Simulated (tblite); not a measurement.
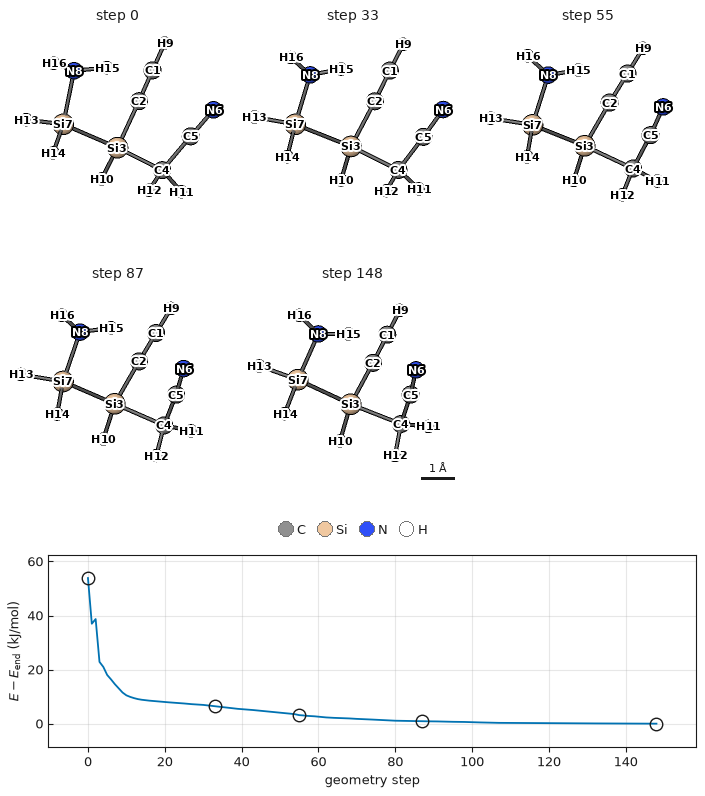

Frames of a relaxation of C$_{4}$H$_{8}$N$_{2}$Si$_{2}$, marked on the history of the run. A ball-and-stick model, seen at a tilt.

Method: GFN2-xTB geometry optimisation, gas phase in tblite. 

Q: What happens along the run?

A: N6 moves most after the best rigid fit: 1.34 Å. By element the largest moves are N 1.34 Å, H 0.83 Å, C 0.64 Å, Si 0.13 Å. Among the contacts that change: Si7–N8 1.810 → 1.716 Å, Si3–Si7 2.225 → 2.315 Å, Si3–C4 1.875 → 1.946 Å, N8–H15 1.052 → 1.009 Å. Among the angles between lasting bonds that change: Si7–N8–H15 109.9° → 119.8°, C4–Si3–H10 111.7° → 103.4°, Si7–Si3–H10 109.4° → 117.5°. Among other motions, groups turn about Si3–C4 by about 40°, Si7–N8 by about 20°. The energy falls by 53.9 kJ/mol in 148 geometry steps. From step 0 to 33: H13 moves most (0.38 Å), energy −47.4 kJ/mol. From step 33 to 55: N6 moves most (0.56 Å), energy −3.28 kJ/mol. From step 55 to 87: N6 moves most (0.45 Å), energy −2.27 kJ/mol. From step 87 to 148: H atoms move most (0.33 Å), energy −0.89 kJ/mol.

```tsv
step	E − E(0), kJ/mol
0	0.00
1	-16.90
2	-15.16
3	-31.01
4	-32.86
5	-35.84
6	-37.47
7	-39.24
8	-40.76
9	-42.33
10	-43.37
17	-45.47
25	-46.38
32	-47.25
39	-48.37
46	-49.18
54	-50.39
61	-51.42
68	-51.91
75	-52.41
83	-52.85
90	-53.00
97	-53.19
104	-53.44
112	-53.59
119	-53.63
126	-53.70
133	-53.77
141	-53.83
148	-53.86
```

Run time: the GFN2-xTB geometry optimisation behind this (16 atoms in its input) took 2 s of wall time on one thread of Arm Neoverse N1, with a peak memory of 0.18 GiB. The host was shared with other jobs.
